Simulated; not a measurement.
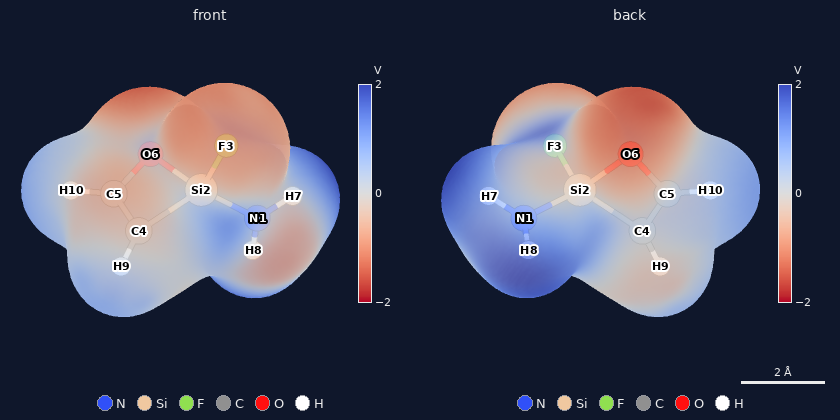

C2H4FNOSi (SMILES N[Si]1(F)C=CO1). The molecular electrostatic potential painted on the density surface at 0.002 e/bohr³, seen from the front and from behind; the colour scale runs from red (negative) to blue (positive).

Theory: RKS revPBE-D4/def2-SVP.

Input

```
crystal:
  periodic: [false, false, false]
  atoms:
    - { symbol: "N", position_ang: [-0.8678, -1.6803, 0.0878] }
    - { symbol: Si, position_ang: [-0.3407, -0.1763, 0.6319] }
    - { symbol: F, position_ang: [-0.5399, 0.0489, 2.1741] }
    - { symbol: C, position_ang: [-0.2268, 1.2507, -0.4444] }
    - { symbol: C, position_ang: [1.0401, 1.0397, -0.5945] }
    - { symbol: O, position_ang: [1.2426, 0.0015, 0.1546] }
    - { symbol: H, position_ang: [-0.5878, -2.351, 0.7316] }
    - { symbol: H, position_ang: [-0.3987, -1.8222, -0.8027] }
    - { symbol: H, position_ang: [-0.9862, 1.9916, -0.7926] }
    - { symbol: H, position_ang: [1.7483, 1.6463, -1.1427] }
basis:
  gaussian: { orbitals: def2-SVP }
hamiltonian:
  xc: revpbe
  dispersion: d4
relax:
  f_tol: 0.015
  max_steps: 40
output:
  orbitals: {}
```

Run with:

```sh
dft run input.yaml --threads 2 --pin off --max-ram 3072MiB --backend cpu --events-out ev --progress --plain --runs-dir out
```

The fields are those of the relaxed geometry.

**Which sites attract a positive test charge, and which a negative one?**

A positive charge is drawn to the negative regions and a negative charge to the positive ones. The most negative region (about −1.5 V, or −35 kcal/mol for a unit charge) lies over O6, the most positive (about +1.9 V, or +44 kcal/mol for a unit charge) over H7 and H8. O6 is a likely acceptor of a hydrogen bond.

Cost: the revPBE-D4/def2-SVP relaxation behind this (10 atoms in its input) took 27 s of wall time on 2 threads of Arm Neoverse V1, with a peak memory of 0.18 GiB. The host was shared with other jobs. The program was a development build.
